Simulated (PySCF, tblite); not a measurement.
**C3H13NSeSi3: geometry, infrared bands and NMR shifts**

Wanted: the infrared bands and NMR shifts of C3H13NSeSi3 (`C=C[Si@@H]([Se]C)N([SiH3])[SiH3]`), by calculation.

The runs use tblite 0.8.0 and PySCF 2.14.0, with density-fitted response routines of our own; the level of theory stands in each step. All values are computed, except where a source is named. Atoms are numbered from 0 throughout.

## 1. The molecule as given

21 atoms, charge 0, multiplicity 1; geometry from: force field or distance geometry start.

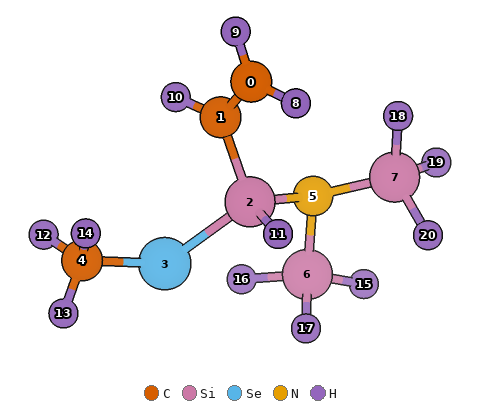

The starting geometry (carbon orange, silicon pink, selenium blue, nitrogen amber, hydrogen purple), atoms numbered.

## 2. Relaxing the molecule with GFN2-xTB

Job settings and geometry (Å):

```
{"job": {"kind": "relax", "xc": "GFN2-xTB", "basis": "xTB"}, "charge": 0, "multiplicity": 1}
C      0.442600     2.909700    -0.045300
C      0.764300     1.766000     0.521800
Si     0.179900     0.144400    -0.130400
Se     1.569900    -1.538800     0.482600
C      3.427500    -1.154600     0.252100
N     -1.432500    -0.297400     0.574900
Si    -1.493600    -2.080700     0.501000
Si    -2.787400     0.498700    -0.211300
H     -0.200500     2.882900    -0.921900
H      0.759100     3.880700     0.318100
H      1.403700     1.750800     1.409100
H      0.097900     0.276700    -1.582500
H      3.892500    -1.138300     1.276000
H      3.895800    -2.026300    -0.268100
H      3.632800    -0.195600    -0.258300
H     -2.836800    -2.604000     0.791200
H     -0.498400    -2.674800     1.439600
H     -1.054600    -2.474600    -0.842700
H     -2.676500     1.959800    -0.261500
H     -3.983000     0.213200     0.634300
H     -3.111700    -0.080800    -1.524500
```

Launch:

```bash
$ OMP_NUM_THREADS=1 python probes_run.py task.json out
```

This one command runs all jobs of the session in turn.

Log:

```text
step      E/eV     max force
  0    -662.73995    1.781
  1    -662.88984    1.214
  2    -662.96166    0.836
  3    -662.99717    0.678
  4    -663.06777    0.606
  5    -663.11765    0.500
  6    -663.14726    0.543
  7    -663.18573    0.467
  8    -663.21780    0.383
  9    -663.24920    0.417
 10    -663.27893    0.513
 11    -663.31093    0.557
 12    -663.34299    0.485
 13    -663.37001    0.347
 14    -663.38942    0.383
 15    -663.40533    0.317
 16    -663.42323    0.269
 17    -663.43868    0.283
 18    -663.45011    0.253
 19    -663.45969    0.245
 20    -663.46718    0.212
 21    -663.47400    0.248
 22    -663.48098    0.235
 23    -663.48799    0.228
 24    -663.49524    0.243
 25    -663.50296    0.180
 26    -663.51120    0.257
 27    -663.52040    0.284
 28    -663.53036    0.218
 29    -663.53858    0.238
 30    -663.54411    0.177
 31    -663.54899    0.222
 32    -663.55419    0.221
 33    -663.55925    0.158
 34    -663.56357    0.144
 35    -663.56719    0.146
 36    -663.57067    0.116
 37    -663.57413    0.105
 38    -663.57691    0.107
 39    -663.57875    0.092
 40    -663.58023    0.096
 41    -663.58172    0.079
 42    -663.58299    0.083
 43    -663.58392    0.083
 44    -663.58464    0.070
 45    -663.58537    0.071
 46    -663.58623    0.066
 47    -663.58722    0.078
 48    -663.58822    0.081
 49    -663.58917    0.067
 50    -663.59014    0.060
 51    -663.59119    0.076
 52    -663.59248    0.112
 53    -663.59412    0.136
 54    -663.59593    0.118
 55    -663.59746    0.077
 56    -663.59858    0.061
 57    -663.59963    0.080
 58    -663.60105    0.090
 59    -663.60277    0.083
 60    -663.60423    0.070
 61    -663.60508    0.057
 62    -663.60563    0.046
 63    -663.60620    0.047
 64    -663.60686    0.052
 65    -663.60746    0.047
 66    -663.60792    0.048
 67    -663.60832    0.042
 68    -663.60881    0.050
 69    -663.60932    0.049
 70    -663.60986    0.054
 71    -663.61041    0.053
 72    -663.61097    0.052
 73    -663.61150    0.045
 74    -663.61194    0.043
 75    -663.61238    0.049
 76    -663.61295    0.054
 77    -663.61370    0.057
 78    -663.61453    0.118
 79    -663.61529    0.128
 80    -663.61620    0.099
 81    -663.61754    0.084
 82    -663.61913    0.099
 83    -663.62058    0.111
 84    -663.62143    0.097
 85    -663.62192    0.116
 86    -663.62249    0.055
 87    -663.62310    0.056
 88    -663.62419    0.069
 89    -663.62456    0.074
 90    -663.62513    0.065
 91    -663.62570    0.059
 92    -663.62657    0.076
 93    -663.62720    0.141
 94    -663.62713    0.196
 95    -663.62852    0.063
 96    -663.62898    0.048
 97    -663.62987    0.072
 98    -663.63079    0.086
 99    -663.63176    0.076
100    -663.63236    0.042
101    -663.63256    0.100
102    -663.63290    0.046
103    -663.63318    0.032
104    -663.63391    0.045
105    -663.63446    0.048
106    -663.63486    0.052
107    -663.63525    0.042
108    -663.63553    0.036
109    -663.63589    0.044
110    -663.63616    0.046
111    -663.63642    0.039
112    -663.63661    0.032
113    -663.63681    0.034
114    -663.63695    0.033
115    -663.63714    0.027
116    -663.63732    0.026
117    -663.63755    0.024
118    -663.63777    0.025
119    -663.63796    0.031
120    -663.63816    0.030
121    -663.63841    0.031
122    -663.63874    0.030
123    -663.63913    0.037
124    -663.63947    0.055
125    -663.63974    0.042
126    -663.63996    0.034
127    -663.64014    0.030
128    -663.64028    0.034
129    -663.64054    0.043
130    -663.64084    0.049
131    -663.64119    0.038
132    -663.64150    0.043
133    -663.64180    0.054
134    -663.64223    0.059
135    -663.64306    0.093
136    -663.64450    0.117
137    -663.64615    0.105
138    -663.64070    0.428
139    -663.64838    0.124
140    -663.64922    0.105
141    -663.65107    0.137
142    -663.65214    0.087
143    -663.65486    0.050
144    -663.65565    0.065
145    -663.65653    0.057
146    -663.65725    0.066
147    -663.65814    0.072
148    -663.65887    0.127
149    -663.66035    0.075
150    -663.66275    0.067
151    -663.66426    0.097
152    -663.66543    0.091
153    -663.66662    0.078
154    -663.66832    0.096
155    -663.66954    0.135
156    -663.67148    0.150
157    -663.67341    0.113
158    -663.67500    0.067
159    -663.67584    0.069
160    -663.67658    0.039
161    -663.67710    0.042
162    -663.67767    0.054
163    -663.67815    0.053
164    -663.67848    0.045
165    -663.67869    0.041
166    -663.67888    0.048
167    -663.67913    0.038
168    -663.67937    0.031
169    -663.67949    0.029
170    -663.67959    0.028
171    -663.67969    0.025
172    -663.67980    0.024
173    -663.67992    0.024
174    -663.68006    0.028
175    -663.68022    0.024
176    -663.68035    0.021
177    -663.68044    0.020
178    -663.68051    0.018
179    -663.68059    0.019
180    -663.68070    0.018
181    -663.68082    0.022
182    -663.68089    0.019
183    -663.68095    0.017
184    -663.68104    0.020
185    -663.68115    0.026
186    -663.68128    0.026
187    -663.68139    0.033
188    -663.68147    0.017
189    -663.68154    0.024
190    -663.68160    0.033
191    -663.68166    0.018
192    -663.68171    0.018
193    -663.68176    0.014
194    -663.68181    0.016
195    -663.68186    0.020
196    -663.68195    0.021
197    -663.68207    0.026
198    -663.68220    0.029
199    -663.68233    0.032
200    -663.68243    0.028
201    -663.68251    0.021
202    -663.68263    0.024
203    -663.68278    0.031
204    -663.68294    0.029
205    -663.68306    0.026
206    -663.68316    0.023
207    -663.68324    0.017
208    -663.68333    0.016
209    -663.68339    0.026
210    -663.68344    0.019
211    -663.68350    0.016
212    -663.68356    0.015
213    -663.68361    0.016
214    -663.68366    0.018
215    -663.68372    0.017
216    -663.68381    0.020
217    -663.68391    0.021
218    -663.68402    0.022
219    -663.68411    0.019
220    -663.68417    0.017
221    -663.68422    0.016
222    -663.68425    0.011
223    -663.68428    0.010
```

The steps of the relaxation: (not every step is listed)

| step | energy from step 0 (eV) | largest force (eV/Å) |
| --- | --- | --- |
| 0 | 0.0000 | 1.7812 |
| 1 | -0.1499 | 1.2140 |
| 2 | -0.2217 | 0.8358 |
| 3 | -0.2572 | 0.6776 |
| 4 | -0.3278 | 0.6063 |
| 5 | -0.3777 | 0.4997 |
| 6 | -0.4073 | 0.5434 |
| 7 | -0.4458 | 0.4671 |
| 8 | -0.4778 | 0.3828 |
| 29 | -0.7986 | 0.2375 |
| 50 | -0.8502 | 0.0600 |
| 71 | -0.8705 | 0.0534 |
| 92 | -0.8866 | 0.0757 |
| 113 | -0.8969 | 0.0336 |
| 134 | -0.9023 | 0.0589 |
| 155 | -0.9296 | 0.1346 |
| 176 | -0.9404 | 0.0212 |
| 197 | -0.9421 | 0.0259 |
| 218 | -0.9441 | 0.0224 |
| 219 | -0.9442 | 0.0190 |
| 220 | -0.9442 | 0.0172 |
| 221 | -0.9443 | 0.0155 |
| 222 | -0.9443 | 0.0109 |
| 223 | -0.9443 | 0.0097 |

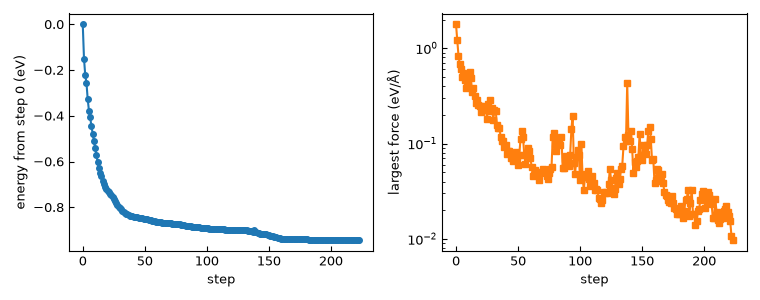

Energy and force, step by step.

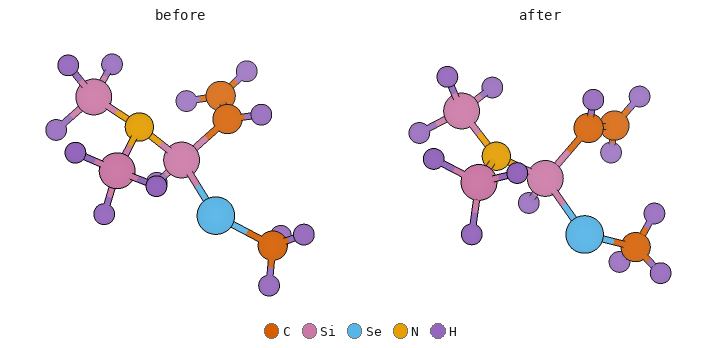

Before and after, at one scale.

Close pairs (by a distance rule), those that changed most:

| bond | before (Å) | after (Å) | change (Å) |
| --- | --- | --- | --- |
| Si2–N5 | 1.815 | 1.733 | -0.082 |
| Se3–C4 | 1.911 | 1.958 | +0.047 |
| C1–Si2 | 1.843 | 1.884 | +0.041 |
| C4–H12 | 1.125 | 1.087 | -0.038 |
| N5–Si6 | 1.786 | 1.750 | -0.036 |
| Si7–H19 | 1.492 | 1.459 | -0.033 |
| C4–H13 | 1.118 | 1.086 | -0.032 |
| Si6–H16 | 1.491 | 1.464 | -0.027 |

The next job starts from the end point, and lists it.

## 3. Vibrational analysis with GFN2-xTB

Job settings and geometry (Å):

```
{"job": {"kind": "ir", "xc": "GFN2-xTB", "basis": "xTB"}, "charge": 0, "multiplicity": 1}
C      1.211994     2.541781     0.275857
C      0.482218     1.532664     0.722773
Si     0.140044    -0.043160    -0.252337
Se     1.668886    -1.623119     0.343160
C      3.232225    -0.551182    -0.148128
N     -1.450632    -0.634154     0.097214
Si    -1.704386    -2.292554     0.595329
Si    -2.796251     0.428311    -0.220407
H      1.639267     2.535816    -0.714371
H      1.409932     3.424063     0.866046
H      0.073761     1.589112     1.725567
H      0.292383     0.193288    -1.697964
H      3.216805     0.380064     0.411607
H      4.120786    -1.124636     0.099173
H      3.204505    -0.349434    -1.215493
H     -3.150483    -2.484260     0.644450
H     -1.097622    -2.466517     1.916354
H     -1.094354    -3.180006    -0.395232
H     -2.270865     1.791438    -0.216131
H     -3.773301     0.241824     0.847280
H     -3.363831     0.107606    -1.530515
```

Log:

```text
mode    cm-1     km/mol
  1     -23.5      1.06
  2      15.0      3.01
  3      37.1      1.21
  4      57.2      0.18
  5      73.8      0.28
  6      89.0      1.41
  7     116.2      1.90
  8     124.8      0.94
  9     142.1      0.55
 10     153.6      0.20
 11     179.6      0.45
 12     210.1      0.97
 13     220.5     12.00
 14     301.6      6.29
 15     393.0     21.08
 16     483.9     18.05
 17     521.0     11.26
 18     557.5      2.20
 19     564.2     14.80
 20     571.1     10.65
 21     587.8    133.34
 22     589.4     27.93
 23     650.1    258.14
 24     659.4    227.74
 25     712.4     32.41
 26     765.4     35.32
 27     768.7    133.68
 28     774.6    269.03
 29     779.1    199.15
 30     797.2    750.21
 31     820.3    329.38
 32     885.7     20.05
 33     887.4      8.69
 34     919.0     10.11
 35     969.9    435.99
 36     984.7    580.75
 37    1000.8      1.05
 38    1024.4     23.53
 39    1256.8      1.62
 40    1288.1     17.57
 41    1418.2      2.16
 42    1440.3      6.04
 43    1442.9      6.17
 44    1667.0     13.73
 45    2156.4    242.62
 46    2241.2     14.39
 47    2247.6    581.62
 48    2252.5    280.80
 49    2269.4    186.82
 50    2279.7    160.62
 51    2291.6    605.44
 52    3008.6      5.66
 53    3016.5     12.93
 54    3021.6     24.11
 55    3034.5      6.43
 56    3072.3     30.72
 57    3097.4     38.33
```

Which atoms move in the most intense modes:

| cm⁻¹ | km/mol | atoms |
| --- | --- | --- |
| 775 | 269.0 | H15 43 %, H17 35 % |
| 797 | 750.2 | H18 21 %, H20 18 %, H15 15 %, H16 15 % |
| 820 | 329.4 | H18 19 %, H19 15 %, H15 14 %, H20 13 % |
| 970 | 436.0 | N5 78 %, Si7 10 % |
| 985 | 580.8 | N5 75 %, Si2 16 % |
| 2248 | 581.6 | H20 49 %, H16 47 % |
| 2252 | 280.8 | H17 83 % |
| 2292 | 605.4 | H15 59 %, H19 36 % |

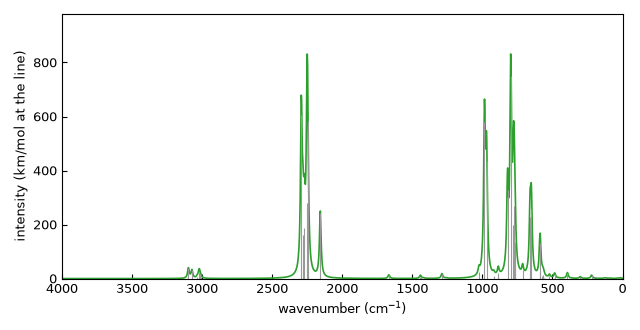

The infrared spectrum from these modes, unscaled. Lines are broadened to a width of 14 cm⁻¹ (Lorentzian).

## 4. Shielding tensors: PBE0/pcSseg-1

The job, as its differences from that of step 3:

```diff
@@ -1,2 +1,2 @@
-{"job": {"kind": "ir", "xc": "GFN2-xTB", "basis": "xTB"}, "charge": 0, "multiplicity": 1}
+{"job": {"kind": "nmr", "xc": "PBE0", "basis": "pcSseg-1"}, "charge": 0, "multiplicity": 1}
 C      1.211994     2.541781     0.275857
```

Level: GIAO PBE0/pcSseg-1 NMR shielding, non-relativistic, gas phase.

Log:

```text
coarse grid: 79368 points
cycle   1  E = -3445.7307428556  dE = -4.795e-01  |g| = 8.368e-01  |ddm| = 4.304e+00
cycle   2  E = -3445.6805221869  dE =  5.022e-02  |g| = 8.030e-01  |ddm| = 1.083e+00
cycle   3  E = -3445.7910609985  dE = -1.105e-01  |g| = 2.550e-01  |ddm| = 8.581e-01
cycle   4  E = -3445.8047353191  dE = -1.367e-02  |g| = 5.207e-02  |ddm| = 2.580e-01
cycle   5  E = -3445.8052856457  dE = -5.503e-04  |g| = 1.734e-02  |ddm| = 6.363e-02
cycle   6  E = -3445.8053662736  dE = -8.063e-05  |g| = 4.542e-03  |ddm| = 2.005e-02
cycle   7  E = -3445.8053711766  dE = -4.903e-06  |g| = 1.636e-03  |ddm| = 5.160e-03
final grid: 163304 points
cycle   8  E = -3445.8054189553  dE =  8.559e-07  |g| = 2.505e-03  |ddm| = 4.572e-03
cycle   9  E = -3445.8054159426  dE =  3.013e-06  |g| = 4.207e-03  |ddm| = 5.501e-03
cycle  10  E = -3445.8054205595  dE = -4.617e-06  |g| = 3.158e-04  |ddm| = 3.475e-03
cycle  11  E = -3445.8054205848  dE = -2.531e-08  |g| = 3.574e-05  |ddm| = 3.210e-04
cycle  12  E = -3445.8054205850  dE = -2.365e-10  |g| = 1.046e-05  |ddm| = 3.840e-05
converged SCF energy = -3445.8054205850

GIAO shielding tensors (ppm)
atom      isotropic    diamagn.    paramagn.     s11        s22        s33       span
  0 C       46.183     254.750    -208.568    -79.965     48.909    169.605    249.571
  1 C       40.947     265.613    -224.665    -69.591     32.080    160.352    229.943
  2 Si     348.116     883.347    -535.231    322.812    344.862    376.673     53.861
  3 Se    2085.210    3004.902    -919.692   1883.935   1922.261   2449.435    565.500
  4 C      176.964     248.981     -72.017    164.579    173.293    193.021     28.442
  5 N      276.640     333.739     -57.098    260.658    278.162    291.102     30.443
  6 Si     400.197     880.310    -480.113    365.939    370.868    463.783     97.844
  7 Si     399.909     880.417    -480.509    363.737    372.579    463.410     99.674
  8 H       25.782      32.841      -7.059     20.962     25.411     30.974     10.012
  9 H       25.218      29.159      -3.940     21.792     24.720     29.142      7.350
 10 H       25.406      34.028      -8.622     22.171     25.843     28.203      6.033
 11 H       25.931      32.629      -6.699     22.289     24.753     30.750      8.462
 12 H       29.942      31.014      -1.072     23.382     28.496     37.947     14.566
 13 H       29.835      28.549       1.286     23.122     26.643     39.741     16.619
 14 H       29.899      30.565      -0.666     23.733     26.847     39.116     15.383
 15 H       27.086      29.026      -1.940     23.126     25.773     32.360      9.234
 16 H       26.758      30.245      -3.487     22.601     25.914     31.761      9.160
 17 H       26.669      29.805      -3.137     22.332     26.185     31.490      9.158
 18 H       26.893      30.059      -3.166     22.260     27.524     30.895      8.635
 19 H       27.026      29.557      -2.531     23.306     25.017     32.755      9.449
 20 H       26.997      29.180      -2.183     23.001     24.707     33.282     10.281
```

It took 2 min on 1 thread of Arm Neoverse N1, shared host; peak memory 1.1 GiB.

Shifts follow as δ = σ(reference) − σ, with reference shieldings (ppm) from runs at the same level and on the same kind of geometry: 1H TMS 31.72, 13C TMS 186.9, 29Si TMS 349.2, 15N NH3 267.7, 77Se Me2Se 1758. The references are single molecules in the gas phase, so shifts against H2O, NH3, PH3, H3PO4 or CFCl3 are not on the usual liquid scales and can be off by tens of ppm. Atoms listed in one row are averaged.

| atoms | environment | σ (ppm) | δ (ppm) |
| --- | --- | --- | --- |
| C1 | alkene CH | 40.9 | 146.0 |
| C0 | terminal =CH2 carbon | 46.2 | 140.7 |
| C4 | methyl carbon bonded to Se | 177.0 | 10.0 |
| H9 | hydrogen on a terminal =CH2 carbon | 25.22 | 6.50 |
| H10 | hydrogen on an alkene CH | 25.41 | 6.31 |
| H8 | hydrogen on a terminal =CH2 carbon | 25.78 | 5.93 |
| H11 | hydrogen on a silicon bonded to C, N, Se | 25.93 | 5.79 |
| H15, H16, H17, H18, H19, H20 | hydrogen on a silicon bonded to N | 26.90 | 4.81 |
| H12, H13, H14 | hydrogen on a methyl carbon bonded to Se | 29.89 | 1.83 |
| Si2 | silicon bonded to C, N, Se, H | 348.1 | 1.0 |
| Si6, Si7 | silicon bonded to N, 3 H | 400.1 | -50.9 |
| Se3 | selenium bonded to C, Si | 2085 | -327 |
| N5 | nitrogen bonded to 3 Si | 276.6 | -8.9 |

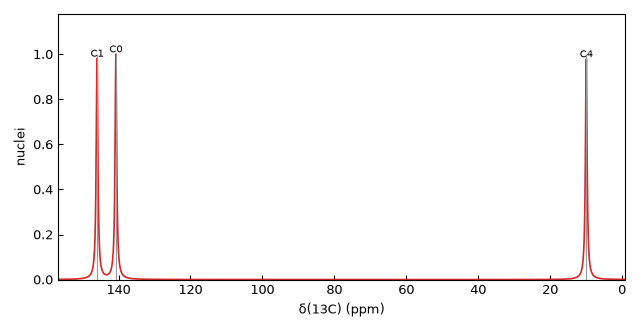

13C lines at the computed shifts, without couplings. Lines are broadened to a width of 0.54 ppm (Lorentzian).

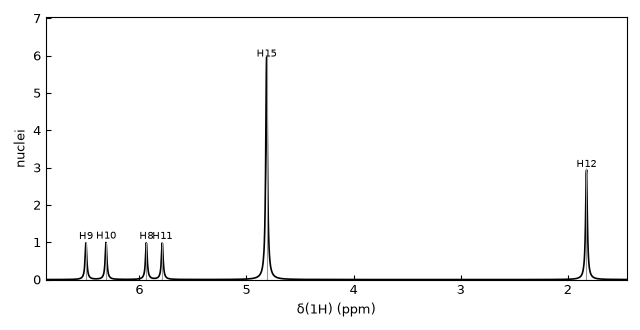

1H lines at the computed shifts, without couplings. Lines are broadened to a width of 0.02 ppm (Lorentzian).

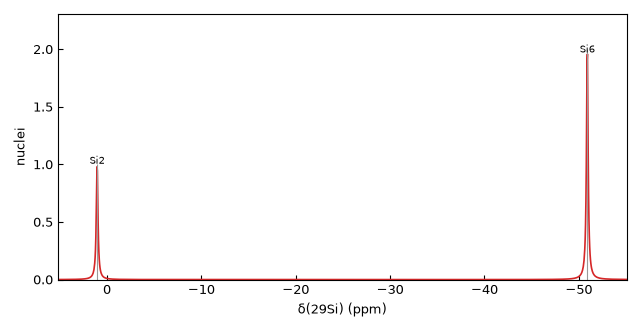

29Si lines at the computed shifts, without couplings. Lines are broadened to a width of 0.21 ppm (Lorentzian).

The run also stored atomic charges by several schemes (e):

```
   atoms  Mulliken    IAO  Hirshfeld  ESP fit
      C0     -0.15  -0.28      -0.08    -0.38
      C1     -0.50  -0.43      -0.14    -0.05
     Si2      0.99   0.89       0.33     0.00
     Se3     -0.43  -0.12      -0.05    -0.15
      C4     -0.35  -0.53      -0.13    -0.46
      N5     -1.10  -1.03      -0.35    -0.37
Si6, Si7      0.63   0.74       0.34     0.52
```

Mulliken charges:

C0 -0.15; C1 -0.50; Si2 0.99; Se3 -0.43; C4 -0.35; N5 -1.10; Si6 0.64; Si7 0.63; H8 0.12; H9 0.12; H10 0.14; H11 -0.07; H12 0.16; H13 0.16; H14 0.15; H15 -0.10; H16 -0.08; H17 -0.07; H18 -0.09; H19 -0.09; H20 -0.08

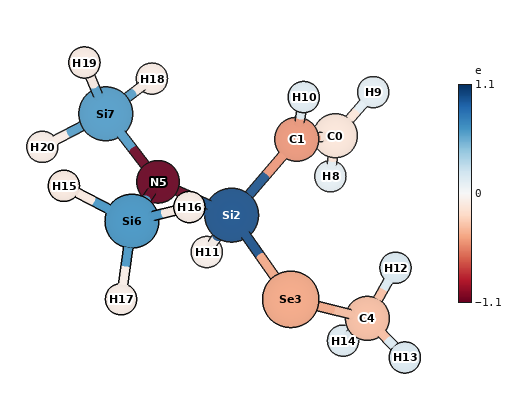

Mulliken charges, as colours on the atoms.

Mayer bond orders: C0–C1 1.96, C1–Si2 0.87, Si2–Se3 0.94, Se3–C4 1.03, Si2–N5 0.91, N5–Si6 0.86, N5–Si7 0.88.

## 5. Summary of results

| quantity | value |
| --- | --- |
| strongest single infrared mode (GFN2-xTB) | 797 cm⁻¹, 750 km/mol |
| zero-point energy (GFN2-xTB) | 88.5 kcal/mol |
| 13C shifts against TMS (PBE0/pcSseg-1) | 146.0, 140.7, 10.0 ppm |
| 1H shifts against TMS (PBE0/pcSseg-1, means over atoms taken as alike) | 6.50, 6.31, 5.93, 5.79, 4.81, 1.83 ppm |
| 29Si shifts against TMS (PBE0/pcSseg-1, means over atoms taken as alike) | 1.0, -50.9 ppm |
| 77Se shifts against Me2Se (PBE0/pcSseg-1) | -327 ppm |
| 15N shifts against NH3 (PBE0/pcSseg-1) | -8.9 ppm |

What this shows: Over 223 steps the energy fell by 0.944 eV; of the close pairs, Si2–N5 changed most, 1.815 to 1.733 Å. The lowest mode is imaginary (24i cm⁻¹), so the xTB geometry is not a minimum. The strongest single mode, at 797 cm⁻¹, has its largest shares on H18, H20, H15 and H16 (the list is cut at 4 atoms). GFN2-xTB is a fitted tight-binding method: band positions and strengths are rough. Its intensities can rank the bands wrongly. C1 (alkene CH) lies farthest downfield among carbon, at 146.0 ppm; the olefinic region. At PBE0/pcSseg-1: Shielding is most anisotropic at Se3 (span 566 ppm, paramagnetic term -920 ppm). Spin-orbit coupling is left out, which matters for shieldings and couplings at and beside the heavy atoms.
